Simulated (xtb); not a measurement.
# C2H7BO (SMILES [H]B([H])OCC): GFN1-xTB

Aim: the vertical singlet–triplet gap of C2H7BO at GFN1-xTB, from 2 runs. 

Program for the calculation: xtb 6.7.1.

10 further runs of the same task are left out: 10 set aside as unsound or not needed.

### 1 The structure to begin with

C2H7BO has 11 atoms, charge 0, and is taken as a singlet. As SMILES, `[H]B([H])OCC`. Geometry: relaxed at GFN2-xTB. This is one conformer, not always the lowest.

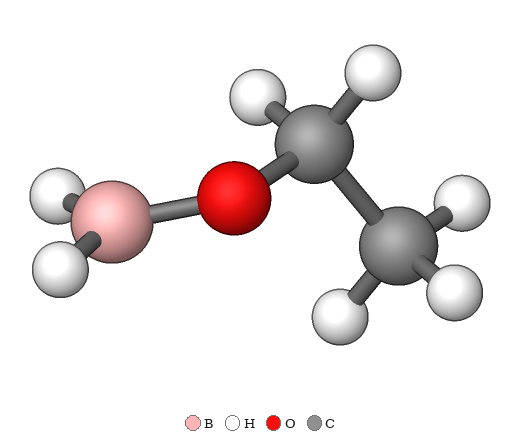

Viewed from a chosen angle; boron pink, hydrogen white, oxygen red, carbon grey.

### 2 Energy and gradient at GFN1-xTB

Input file start.xyz:

```xyz
11
C2H7BO
B      0.896900     1.425140    -0.951480
H      1.980190     1.037980    -0.673950
H      0.716970     2.208590    -1.803920
O     -0.186370     1.015150    -0.316460
C     -0.193750     0.056680     0.717520
C     -0.699100    -1.283870     0.195040
H      0.813470    -0.061360     1.137580
H     -0.863710     0.431950     1.499810
H     -0.732350    -2.008520     1.003870
H     -1.696180    -1.170730    -0.222880
H     -0.036080    -1.651000    -0.585120
```

Started as:

```
$ xtb start.xyz --gfn 1 --grad > out.txt 2> xtb.err
```

Output:

```text
* xtb version 6.7.1
[...]
          :  # basis functions                  30          :
[...]
          :  # electrons                        24          :
[...]
          :  Hamiltonian                  GFN1-xTB          :
[...]
          :  net charge                          0          :
          :  unpaired electrons                  0          :
[...]
   *** convergence criteria satisfied after 10 iterations ***
[...]
         ::                     SUMMARY                     ::
         :::::::::::::::::::::::::::::::::::::::::::::::::::::
         :: total energy             -14.118578048901 Eh    ::
         :: gradient norm              0.022752018664 Eh/a0 ::
         :: HOMO-LUMO gap              6.015989813762 eV    ::
         ::.................................................::
         :: SCC energy               -14.271783699693 Eh    ::
         :: -> electrostatic           0.032238514367 Eh    ::
         :: repulsion energy           0.155867757291 Eh    ::
         :: dispersion energy         -0.002662106499 Eh    ::
         :: halogen bond corr.         0.000000000000 Eh    ::
         :: add. restraining           0.000000000000 Eh    ::
         :: total charge              -0.000000000000 e     ::
         :::::::::::::::::::::::::::::::::::::::::::::::::::::
[...]
        12        2.0000           -0.4331990             -11.7879 (HOMO)
        13                         -0.2121154              -5.7720 (LUMO)
[...]
     #   Z sym  total        # sym  WBO       # sym  WBO       # sym  WBO
 ---------------------------------------------------------------------------
     1   5 B    3.218 --     4 O    1.272     3 H    0.957     2 H    0.944
     2   1 H    0.991 --     1 B    0.944
     3   1 H    1.007 --     1 B    0.957
     4   8 O    2.269 --     1 B    1.272     5 C    0.923
     5   6 C    3.912 --     6 C    1.007     8 H    0.975     7 H    0.974
                             4 O    0.923
     6   6 C    3.996 --     5 C    1.007     9 H    0.988    11 H    0.987
                            10 H    0.986
     7   1 H    1.013 --     5 C    0.974
     8   1 H    1.017 --     5 C    0.975
     9   1 H    1.004 --     6 C    0.988
    10   1 H    1.005 --     6 C    0.986
    11   1 H    1.005 --     6 C    0.987
[...]
          | TOTAL ENERGY              -14.118578048901 Eh   |
          | GRADIENT NORM               0.022752018664 Eh/α |
          | HOMO-LUMO GAP               6.015989813762 eV   |
           -------------------------------------------------
[...]
```

Standard error:

```text
normal termination of xtb
```

It took 0.042 s on 1 thread of Intel Xeon Platinum 8259CL at 2.50GHz (Skylake/Cascade Lake), shared host.

### 3 The triplet at the same level

Input file geom.xyz:

```xyz
11
C2H7BO
B      0.89690     1.42514    -0.95148
H      1.98019     1.03798    -0.67395
H      0.71697     2.20859    -1.80392
O     -0.18637     1.01515    -0.31646
C     -0.19375     0.05668     0.71752
C     -0.69910    -1.28387     0.19504
H      0.81347    -0.06136     1.13758
H     -0.86371     0.43195     1.49981
H     -0.73235    -2.00852     1.00387
H     -1.69618    -1.17073    -0.22288
H     -0.03608    -1.65100    -0.58512
```

Started as:

```
$ xtb geom.xyz --gfn1 -u 2 --grad --parallel 1 | tee xtb.out
```

Output, shortened:

```text
* xtb version 6.7.1
[...]
[WARNING] Please study the warnings concerning your input carefully
-1- prog_main_parseArguments: The use of '--gfn1' is discouraged, please use '--gfn 1' next time
########################################################################
[...]
          :  # basis functions                  30          :
[...]
          :  # electrons                        24          :
[...]
          :  Hamiltonian                  GFN1-xTB          :
[...]
          :  net charge                          0          :
          :  unpaired electrons                  2          :
[...]
   *** convergence criteria satisfied after 9 iterations ***
[...]
         ::                     SUMMARY                     ::
         :::::::::::::::::::::::::::::::::::::::::::::::::::::
         :: total energy             -13.882233331308 Eh    ::
         :: gradient norm              0.135878763872 Eh/a0 ::
         :: HOMO-LUMO gap              1.544146799744 eV    ::
         ::.................................................::
         :: SCC energy               -14.035438982100 Eh    ::
         :: -> electrostatic           0.033591620353 Eh    ::
         :: repulsion energy           0.155867757291 Eh    ::
         :: dispersion energy         -0.002662106499 Eh    ::
         :: halogen bond corr.         0.000000000000 Eh    ::
         :: add. restraining           0.000000000000 Eh    ::
         :: total charge               0.000000000054 e     ::
         :::::::::::::::::::::::::::::::::::::::::::::::::::::
[...]
        13        1.0000           -0.1808888              -4.9222 (HOMO)
        14                         -0.1241424              -3.3781 (LUMO)
[...]
          | TOTAL ENERGY              -13.882233331308 Eh   |
          | GRADIENT NORM               0.135878763872 Eh/α |
          | HOMO-LUMO GAP               1.544146799744 eV   |
           -------------------------------------------------
[...]
```

Standard error:

```text
normal termination of xtb
```

It took 0.042 s on 1 thread of Intel Xeon Platinum 8259CL at 2.50GHz (Skylake/Cascade Lake), shared host.

### 4 What came out

At GFN1-xTB:

```
                                        quantity         value
                           singlet: total energy  -14.11858 Eh
                          singlet: dipole moment        2.00 D
                            singlet: HOMO energy     -11.79 eV
                            singlet: LUMO energy      -5.77 eV
                          singlet: HOMO–LUMO gap       6.02 eV
                      singlet: dispersion energy  -6.99 kJ/mol
               singlet: largest force on an atom    0.755 eV/Å
                           triplet: total energy  -13.88223 Eh
                          triplet: dipole moment        1.79 D
            triplet: HOMO energy (partly filled)      -4.92 eV
                            triplet: LUMO energy      -3.38 eV
                      triplet: dispersion energy  -6.99 kJ/mol
               triplet: largest force on an atom    5.276 eV/Å
vertical energy of the triplet above the singlet      6.431 eV
```

In words: The method runs without spin polarisation, so open shells lack the exchange term that lowers high spin: such gaps come out too high and can have the wrong sign. The largest force (singlet) is 0.76 eV/Å: the shape isn't a stationary point for this species at this level. At this shape the triplet lies 6.43 eV (148 kcal/mol) above the singlet.
